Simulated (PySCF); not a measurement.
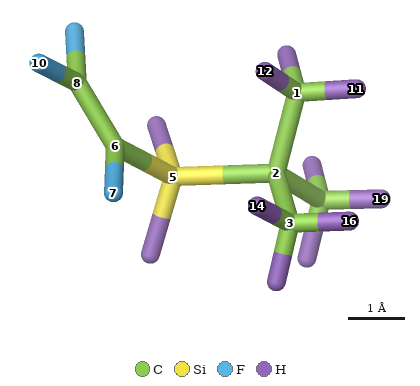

*The structure (stick view, seen at a tilt; atoms are numbered from 1 in the order of the input).*

## NMR shielding calculation of C6H11F3Si

C6H11F3Si, computed with GIAO PBE0/pcSseg-1 NMR shielding, non-relativistic, IEF-PCM benzene (PySCF 2.14.0).

The geometry comes from this level: PBE0-D3(BJ)/def2-SVP. It belongs to a series of runs on one base structure; here: solvent benzene. Figures and captions count atoms from 1; the log counts them from 0 in places.

## The program's output
```
coarse grid: 18224 points
cycle   1  E = -823.2969777675  dE =  1.142e+00  |g| = 7.907e-01  |ddm| = 3.986e+00
cycle   2  E = -823.1684929801  dE =  1.285e-01  |g| = 1.170e+00  |ddm| = 1.301e+00
cycle   3  E = -823.4155097509  dE = -2.470e-01  |g| = 1.037e-01  |ddm| = 8.349e-01
cycle   4  E = -823.4170942871  dE = -1.585e-03  |g| = 5.440e-02  |ddm| = 1.177e-01
cycle   5  E = -823.4176567098  dE = -5.624e-04  |g| = 1.234e-02  |ddm| = 4.847e-02
cycle   6  E = -823.4176809324  dE = -2.422e-05  |g| = 5.065e-03  |ddm| = 1.191e-02
cycle   7  E = -823.4176865980  dE = -5.666e-06  |g| = 7.309e-04  |ddm| = 4.152e-03
final grid: 173080 points
cycle   8  E = -823.4949126986  dE = -5.649e-05  |g| = 9.519e-03  |ddm| = 3.661e-02
cycle   9  E = -823.4948969113  dE =  1.579e-05  |g| = 1.286e-02  |ddm| = 1.875e-02
cycle  10  E = -823.4949348105  dE = -3.790e-05  |g| = 1.134e-03  |ddm| = 1.065e-02
cycle  11  E = -823.4949350395  dE = -2.290e-07  |g| = 3.324e-04  |ddm| = 1.025e-03
cycle  12  E = -823.4949350606  dE = -2.111e-08  |g| = 1.262e-04  |ddm| = 3.530e-04
cycle  13  E = -823.4949350641  dE = -3.535e-09  |g| = 3.496e-05  |ddm| = 1.265e-04
cycle  14  E = -823.4949350644  dE = -2.608e-10  |g| = 7.051e-06  |ddm| = 3.441e-05
```

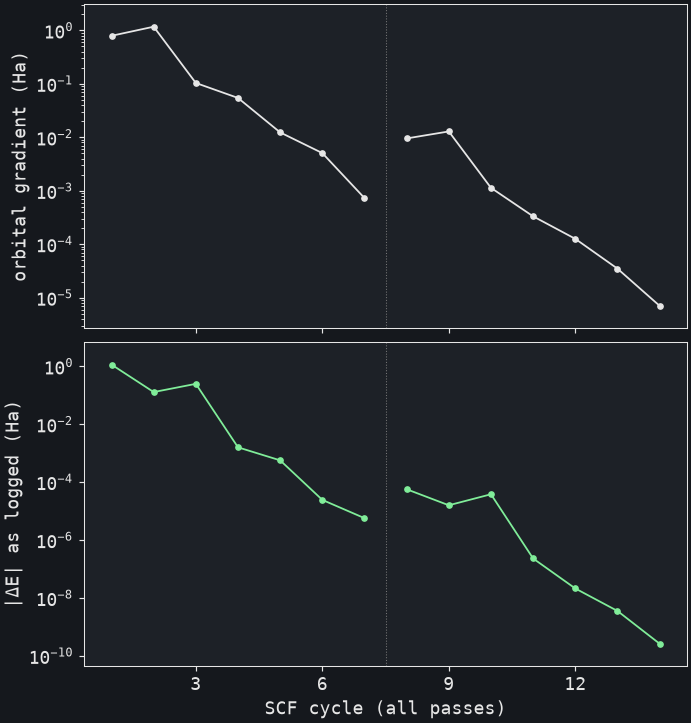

*Convergence of the self-consistent field: orbital gradient and size of the energy change against the SCF cycle. The dotted line marks the change from a coarse to the final integration grid.*

The first 7 cycles use a coarse grid, the final grid takes over at cycle 8, and the field converges after 14 cycles in all.

```
converged SCF energy = -823.4949350644

GIAO shielding tensors (ppm)
atom      isotropic    diamagn.    paramagn.     s11        s22        s33       span
  0 C      156.836     249.132     -92.296    141.799    144.638    184.072     42.273
  1 C      166.138     248.798     -82.659    161.436    167.077    169.902      8.467
  2 C      156.755     248.885     -92.130    143.098    143.848    183.319     40.221
  3 C      156.816     247.000     -90.185    141.400    143.083    185.963     44.563
  4 Si     387.361     882.255    -494.894    352.313    363.283    446.489     94.176
  5 C       50.853     258.204    -207.352     14.403     53.164     84.991     70.588
  6 F      388.144     472.803     -84.658    293.917    396.807    473.709    179.792
  7 C       12.844     251.348    -238.504    -74.591     53.941     59.181    133.773
  8 F      290.880     474.533    -183.653    266.871    285.774    319.994     53.122
  9 F      259.467     468.121    -208.655    201.616    273.986    302.799    101.183
 10 H       30.335      31.419      -1.084     26.663     27.793     36.549      9.885
 11 H       29.965      32.368      -2.402     25.389     29.012     35.495     10.106
 12 H       30.209      31.839      -1.630     26.487     27.583     36.557     10.070
 13 H       29.910      31.865      -1.955     24.681     29.443     35.607     10.926
 14 H       30.123      31.322      -1.200     26.620     27.286     36.462      9.842
 15 H       30.375      31.225      -0.850     26.671     27.802     36.652      9.981
 16 H       30.162      30.254      -0.092     25.885     27.764     36.838     10.953
 17 H       30.111      30.187      -0.077     25.905     27.704     36.723     10.817
 18 H       30.258      30.096       0.162     26.556     27.637     36.581     10.025
 19 H       27.073      30.922      -3.850     23.525     26.123     31.571      8.045
 20 H       26.942      30.022      -3.081     23.383     25.471     31.970      8.587
```

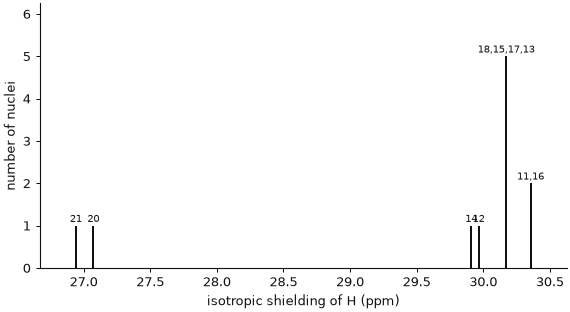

*Isotropic shieldings of the hydrogen nuclei in this fixed geometry, labelled by atom number; shielding grows to the right, so chemical shift grows to the left.*

The least shielded is H21 (26.9 ppm), the most shielded H16 (30.4 ppm).

The run was set up as follows.

## Input file
```
{"job": {"kind": "nmr", "xc": "PBE0", "basis": "pcSseg-1", "solvent": "benzene", "pop": true}, "charge": 0, "multiplicity": 1}
C     -0.752056     0.884786     1.236543
C     -0.867232    -0.133088     0.098453
C     -1.192639     0.582698    -1.215565
C     -1.950956    -1.164895     0.421864
Si     0.793786    -1.042502    -0.074249
C      2.152368     0.180099    -0.525036
F      2.095386     0.717466    -1.762435
C      3.147458     0.602167     0.262319
F      3.323434     0.181377     1.490679
F      4.056063     1.473829    -0.083649
H     -1.708242     1.420964     1.368351
H      0.023500     1.640211     1.031822
H     -0.507705     0.403386     2.197330
H     -0.415262     1.311720    -1.490970
H     -1.295201    -0.126095    -2.052920
H     -2.148637     1.127909    -1.124671
H     -1.745018    -1.697978     1.364311
H     -2.052444    -1.917208    -0.376968
H     -2.930725    -0.667603     0.532529
H      1.177559    -1.700568     1.209088
H      0.727924    -2.054389    -1.172639
```

The first line tells a small driver script what to run in PySCF; the rest is the geometry in Å.

Launched with:
```bash
OMP_NUM_THREADS=1 python <driver script> task.json out
```

## Key numbers

| quantity | value |
| --- | --- |
| outcome | converged |
| total energy | −823.494935 hartree |
| HOMO | −7.25 eV |
| LUMO | −0.06 eV |
| dipole moment | 1.93 D |
| isotropic shielding, C | 12.8 to 166.1 ppm |
| isotropic shielding, Si | 387.4 ppm |
| isotropic shielding, F | 259.5 to 388.1 ppm |
| isotropic shielding, H | 26.9 to 30.4 ppm |
| hardware | 1 CPU thread, shared host |
| wall time | 56 s |
| peak memory | 1.3 GiB |

Hardware: one thread of Arm Neoverse V2. The machine was shared with other jobs.
